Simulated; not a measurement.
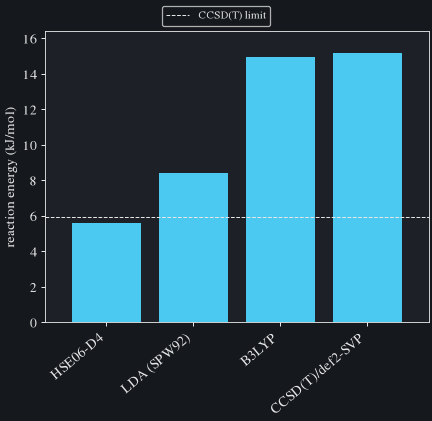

Electronic reaction energy of AlCl₃ ([Cl][Al]([Cl])[Cl]) + HI (I) → AlICl₂ ([Cl][Al]([Cl])[I]) + HCl (Cl) (SMILES in brackets) at several levels (functionals in def2-TZVPP unless a basis is named), isolated molecules at PBE0-D4 triple-zeta geometries, minima by their frequencies, no zero-point or thermal terms. The line is frozen-core CCSD(T) at the basis limit (MP2 extrapolated from triple and quadruple zeta, plus CCSD(T) less MP2 in a smaller set). No dispersion term is added to B3LYP. The distance of CCSD(T)/def2-SVP to the limit includes basis error. Core potentials past Kr.

**What range do the values span, the line included?**

From 5.6 kJ/mol (HSE06-D4) to 15.2 kJ/mol (CCSD(T)/def2-SVP).

**Give the values.**

| level | kJ/mol | less CCSD(T) limit |
| --- | --- | --- |
| HSE06-D4 | 5.6 | −0.4 |
| LDA (SPW92) | 8.4 | 2.5 |
| B3LYP | 15.0 | 9.0 |
| CCSD(T)/def2-SVP | 15.2 | 9.2 |
| CCSD(T) limit | 5.9 | 0.0 |

Known limits of this run: outer-core shells are correlated without core-valence functions, which makes the correlated values less sure; spin-orbit coupling is left out, and with I it can shift these values.
